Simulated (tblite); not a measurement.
# Geometry relaxation, with input and output: C7H13FO2 (part 1 of 2)

The run: geometry relaxation of C7H13FO2, SMILES CO[C@@H]1CCC[C@H](F)OC1. Method and program: GFN2-xTB geometry optimisation, gas phase (tblite 0.8.0).

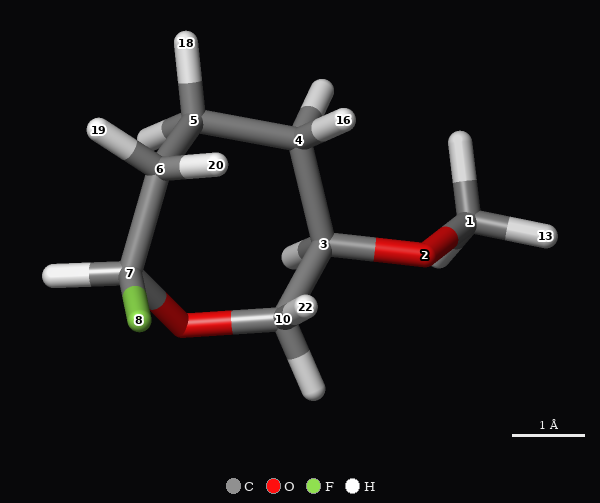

*The input geometry (stick view, seen at a tilt; atoms are numbered from 1 in the order of the input).*

## Input
```
{"job": {"xc": "GFN2-xTB", "basis": "xTB", "kind": "relax"}, "charge": 0, "multiplicity": 1}
C      3.234100     0.459500    -0.155500
O      2.173900    -0.195700     0.532800
C      0.953800    -0.252800    -0.186400
C      0.206800     1.097600    -0.048600
C     -1.227700     1.122500    -0.562500
C     -2.183400     0.283300     0.271100
C     -2.187200    -1.192300    -0.092000
F     -2.587500    -1.907900     0.996700
O     -0.945300    -1.737000    -0.515900
C      0.139300    -1.446100     0.348400
H      2.986600     1.516600    -0.309600
H      3.414800    -0.029400    -1.112700
H      4.127200     0.400800     0.463300
H      1.153000    -0.426900    -1.257000
H      0.775200     1.874400    -0.563100
H      0.216600     1.396900     1.027000
H     -1.258800     0.825300    -1.619800
H     -1.569600     2.160600    -0.530900
H     -3.202500     0.666600     0.168400
H     -1.941000     0.406800     1.345300
H     -2.915700    -1.370800    -0.883800
H     -0.166500    -1.304300     1.389100
H      0.799000    -2.320700     0.353000
```

The first line tells a small driver script what to run in tblite; the rest is the geometry in Å.

Machine: 1 CPU thread, shared host.

Command:
```bash
OMP_NUM_THREADS=1 python <driver script> task.json out
```

## Output
```
step      E/eV     max force
  0    -938.48565    1.378
  1    -938.55401    0.383
  2    -938.57004    0.339
  3    -938.58234    0.350
  4    -938.59371    0.258
  5    -938.59865    0.175
  6    -938.60144    0.100
  7    -938.60300    0.118
  8    -938.60453    0.096
  9    -938.60576    0.066
 10    -938.60677    0.060
 11    -938.60774    0.093
 12    -938.60880    0.096
 13    -938.60994    0.084
 14    -938.61095    0.068
 15    -938.61170    0.050
 16    -938.61223    0.044
 17    -938.61264    0.042
 18    -938.61300    0.041
 19    -938.61331    0.034
 20    -938.61331    0.034
 21    -938.61343    0.023
 22    -938.61361    0.022
 23    -938.61367    0.020
 24    -938.61382    0.026
 25    -938.61393    0.021
 26    -938.61404    0.019
 27    -938.61412    0.020
 28    -938.61422    0.027
 29    -938.61433    0.026
 30    -938.61445    0.024
 31    -938.61456    0.020
 32    -938.61466    0.027
 33    -938.61476    0.028
 34    -938.61491    0.028
 35    -938.61505    0.028
 36    -938.61518    0.018
 37    -938.61527    0.023
 38    -938.61537    0.024
 39    -938.61550    0.038
 40    -938.61564    0.038
 41    -938.61575    0.026
 42    -938.61584    0.017
 43    -938.61590    0.017
 44    -938.61597    0.019
 45    -938.61604    0.022
 46    -938.61611    0.020
 47    -938.61618    0.020
 48    -938.61623    0.016
 49    -938.61628    0.014
 50    -938.61633    0.017
 51    -938.61638    0.018
 52    -938.61643    0.020
 53    -938.61649    0.021
 54    -938.61654    0.018
 55    -938.61661    0.020
 56    -938.61668    0.023
 57    -938.61675    0.017
 58    -938.61679    0.015
 59    -938.61683    0.014
 60    -938.61686    0.014
 61    -938.61689    0.013
 62    -938.61691    0.011
 63    -938.61694    0.012
 64    -938.61697    0.014
 65    -938.61701    0.013
 66    -938.61703    0.009
 67    -938.61705    0.009
 68    -938.61706    0.008
 69    -938.61707    0.009
 70    -938.61708    0.006
 71    -938.61709    0.006
 72    -938.61710    0.006
 73    -938.61711    0.008
 74    -938.61712    0.008
 75    -938.61713    0.007
 76    -938.61713    0.006
 77    -938.61714    0.006
 78    -938.61715    0.008
 79    -938.61716    0.008
 80    -938.61717    0.007
 81    -938.61718    0.006
 82    -938.61719    0.007
 83    -938.61719    0.006
 84    -938.61720    0.004
 85    -938.61720    0.005
 86    -938.61721    0.007
 87    -938.61721    0.006
 88    -938.61721    0.003
```

## Trajectory as extended XYZ (Å, eV, eV/Å), 12 frames, from step=0 to step=88
```
23
Properties=species:S:1:pos:R:3:forces:R:3 step=0 energy=-938.48565
C     3.2341    0.4595   -0.1555   -0.5390   0.0070   0.2770
O     2.1739   -0.1957    0.5328    0.3700  -0.0660  -0.1300
C     0.9538   -0.2528   -0.1864   -0.1640   0.5940   0.1040
C     0.2068    1.0976   -0.0486    0.1350   0.1280   0.7320
C    -1.2277    1.1225   -0.5625    0.0780   0.1820  -0.3580
C    -2.1834    0.2833    0.2711   -0.0740   0.4540   0.6990
C    -2.1872   -1.1923   -0.0920    1.2580  -0.2640  -0.4960
F    -2.5875   -1.9079    0.9967   -0.3620  -0.2760   0.4510
O    -0.9453   -1.7370   -0.5159   -1.0530   0.5860   0.4270
C     0.1393   -1.4461    0.3484    0.3690  -0.0490  -0.0910
H     2.9866    1.5166   -0.3096    0.1080  -0.0540  -0.1070
H     3.4148   -0.0294   -1.1127    0.0730   0.0170  -0.1550
H     4.1272    0.4008    0.4633   -0.1230  -0.1320   0.0810
H     1.1530   -0.4269   -1.2570   -0.0360  -0.1150   0.0600
H     0.7752    1.8744   -0.5631    0.0370  -0.0790  -0.1540
H     0.2166    1.3969    1.0270   -0.0500  -0.3510  -0.5430
H    -1.2588    0.8253   -1.6198    0.0130  -0.1480   0.2260
H    -1.5696    2.1606   -0.5309    0.0060   0.0010   0.0600
H    -3.2025    0.6666    0.1684    0.0030  -0.1080  -0.1260
H    -1.9410    0.4068    1.3453    0.0620  -0.1690  -0.4240
H    -2.9157   -1.3708   -0.8838    0.0650  -0.3190  -0.2470
H    -0.1665   -1.3043    1.3891   -0.1260   0.1940  -0.1190
H     0.7990   -2.3207    0.3530   -0.0520  -0.0340  -0.1690
23
Properties=species:S:1:pos:R:3:forces:R:3 step=8 energy=-938.60453
C     3.2182    0.4558   -0.1544   -0.0040  -0.0120   0.0070
O     2.1776   -0.2067    0.5211   -0.0070  -0.0190  -0.0330
C     0.9488   -0.2316   -0.1845   -0.0150   0.0700  -0.0290
C     0.2120    1.1091   -0.0345   -0.0150   0.0200   0.0130
C    -1.2242    1.1325   -0.5586    0.0300  -0.0070   0.0050
C    -2.1846    0.2946    0.2857    0.0150   0.0260  -0.0150
C    -2.1642   -1.1911   -0.0892    0.0360   0.0420  -0.0790
F    -2.6258   -1.9038    1.0133   -0.0330  -0.0350   0.0610
O    -0.9619   -1.7061   -0.4936   -0.0330  -0.0320   0.0550
C     0.1471   -1.4277    0.3477    0.0230   0.0320  -0.0080
H     2.9937    1.5151   -0.3201    0.0200  -0.0010   0.0190
H     3.4209   -0.0166   -1.1234    0.0160   0.0000   0.0020
H     4.0973    0.3746    0.4815   -0.0060  -0.0220   0.0010
H     1.1410   -0.4265   -1.2520   -0.0270   0.0150  -0.0280
H     0.7843    1.8707   -0.5721   -0.0310  -0.0070   0.0610
H     0.2119    1.3729    1.0268    0.0260   0.0010  -0.0220
H    -1.2516    0.7939   -1.5962    0.0090  -0.0240   0.0050
H    -1.5652    2.1709   -0.5340    0.0000  -0.0460  -0.0260
H    -3.2070    0.6523    0.1581   -0.0030   0.0040   0.0370
H    -1.9227    0.3938    1.3411   -0.0330  -0.0110   0.0000
H    -2.8674   -1.4187   -0.8995   -0.0400  -0.0050  -0.0510
H    -0.1695   -1.2675    1.3809    0.0450   0.0170  -0.0010
H     0.7865   -2.3126    0.3131    0.0270  -0.0060   0.0290
23
Properties=species:S:1:pos:R:3:forces:R:3 step=16 energy=-938.61223
C     3.2219    0.4491   -0.1565    0.0290  -0.0060  -0.0060
O     2.1735   -0.2191    0.4977    0.0100   0.0130  -0.0100
C     0.9423   -0.2206   -0.2015   -0.0020   0.0230  -0.0050
C     0.2106    1.1182   -0.0272   -0.0150  -0.0020   0.0050
C    -1.2231    1.1269   -0.5589    0.0110  -0.0040   0.0080
C    -2.1872    0.2917    0.2848    0.0190   0.0150   0.0130
C    -2.1710   -1.1939   -0.0904    0.0270   0.0190  -0.0230
F    -2.6566   -1.8970    1.0114   -0.0280  -0.0290   0.0170
O    -0.9672   -1.7234   -0.4704   -0.0070  -0.0040   0.0020
C     0.1517   -1.4172    0.3464   -0.0050   0.0140   0.0140
H     3.0103    1.5133   -0.3071   -0.0050  -0.0090   0.0130
H     3.4356   -0.0111   -1.1283    0.0060   0.0080  -0.0270
H     4.0908    0.3495    0.4898    0.0310  -0.0100   0.0070
H     1.1161   -0.4050   -1.2742    0.0090   0.0030  -0.0080
H     0.7783    1.8925   -0.5504   -0.0220  -0.0230   0.0140
H     0.2177    1.3675    1.0372   -0.0380  -0.0090  -0.0100
H    -1.2361    0.7664   -1.5901    0.0030   0.0110   0.0090
H    -1.5713    2.1622   -0.5580   -0.0130  -0.0280  -0.0160
H    -3.2095    0.6550    0.1697    0.0090  -0.0150  -0.0300
H    -1.9302    0.3804    1.3417    0.0280   0.0160   0.0180
H    -2.8634   -1.4224   -0.9121   -0.0130   0.0100   0.0020
H    -0.1389   -1.2397    1.3836   -0.0300  -0.0020   0.0220
H     0.8010   -2.2961    0.3201   -0.0020   0.0070  -0.0090
23
Properties=species:S:1:pos:R:3:forces:R:3 step=24 energy=-938.61382
C     3.2270    0.4472   -0.1588    0.0120   0.0020  -0.0050
O     2.1762   -0.2202    0.4928    0.0040   0.0070   0.0010
C     0.9421   -0.2171   -0.2023   -0.0030  -0.0090   0.0030
C     0.2080    1.1190   -0.0246    0.0010   0.0010   0.0010
C    -1.2231    1.1239   -0.5602   -0.0010   0.0000  -0.0020
C    -2.1847    0.2907    0.2867   -0.0070   0.0060   0.0020
C    -2.1715   -1.1939   -0.0897    0.0100  -0.0030   0.0020
F    -2.6645   -1.8995    1.0094   -0.0110  -0.0040  -0.0030
O    -0.9680   -1.7255   -0.4654    0.0020  -0.0020  -0.0260
C     0.1515   -1.4132    0.3485   -0.0120  -0.0140   0.0070
H     3.0165    1.5123   -0.3019    0.0050   0.0050   0.0050
H     3.4407   -0.0063   -1.1341   -0.0080   0.0020  -0.0150
H     4.0962    0.3416    0.4869    0.0150  -0.0100   0.0000
H     1.1135   -0.4009   -1.2757   -0.0010   0.0040  -0.0020
H     0.7745    1.8951   -0.5438    0.0030   0.0120   0.0040
H     0.2074    1.3648    1.0400   -0.0140  -0.0030   0.0040
H    -1.2339    0.7614   -1.5903    0.0030  -0.0050   0.0010
H    -1.5762    2.1569   -0.5644   -0.0030  -0.0020  -0.0080
H    -3.2065    0.6517    0.1674   -0.0160   0.0060  -0.0040
H    -1.9263    0.3843    1.3433    0.0100  -0.0020   0.0000
H    -2.8640   -1.4177   -0.9135    0.0110   0.0050   0.0120
H    -0.1415   -1.2365    1.3855   -0.0050   0.0080   0.0170
H     0.8017   -2.2910    0.3213    0.0050  -0.0010   0.0040
23
Properties=species:S:1:pos:R:3:forces:R:3 step=32 energy=-938.61466
C     3.2326    0.4469   -0.1632   -0.0090   0.0010  -0.0020
O     2.1808   -0.2165    0.4922   -0.0070   0.0020   0.0060
C     0.9434   -0.2156   -0.1976   -0.0070  -0.0020  -0.0010
C     0.2044    1.1190   -0.0210    0.0020   0.0020   0.0090
C    -1.2246    1.1216   -0.5638    0.0060  -0.0020  -0.0020
C    -2.1864    0.2917    0.2867    0.0050  -0.0020  -0.0020
C    -2.1702   -1.1927   -0.0900    0.0040  -0.0080  -0.0090
F    -2.6660   -1.9032    1.0043    0.0020   0.0080   0.0080
O    -0.9651   -1.7212   -0.4660   -0.0020  -0.0140  -0.0150
C     0.1520   -1.4123    0.3534   -0.0150   0.0020   0.0010
H     3.0306    1.5153   -0.2941    0.0030   0.0070   0.0050
H     3.4331    0.0017   -1.1454   -0.0090  -0.0020  -0.0020
H     4.1069    0.3273    0.4740   -0.0040  -0.0110  -0.0120
H     1.1112   -0.3999   -1.2714    0.0020   0.0040  -0.0040
H     0.7734    1.8993   -0.5315   -0.0020   0.0000   0.0000
H     0.1914    1.3613    1.0441    0.0130   0.0000   0.0140
H    -1.2322    0.7526   -1.5914    0.0040  -0.0040  -0.0040
H    -1.5790    2.1542   -0.5753    0.0040  -0.0040  -0.0050
H    -3.2094    0.6509    0.1686    0.0050   0.0040   0.0050
H    -1.9219    0.3872    1.3415   -0.0150  -0.0030   0.0050
H    -2.8612   -1.4137   -0.9150    0.0050  -0.0050  -0.0110
H    -0.1494   -1.2354    1.3881    0.0180   0.0100   0.0170
H     0.8010   -2.2917    0.3301   -0.0030   0.0160   0.0010
```

Time and hardware: the GFN2-xTB geometry optimisation behind this (23 atoms in its input) took 0.67 s of wall time on one thread of Arm Neoverse V1. The machine was shared with other jobs.
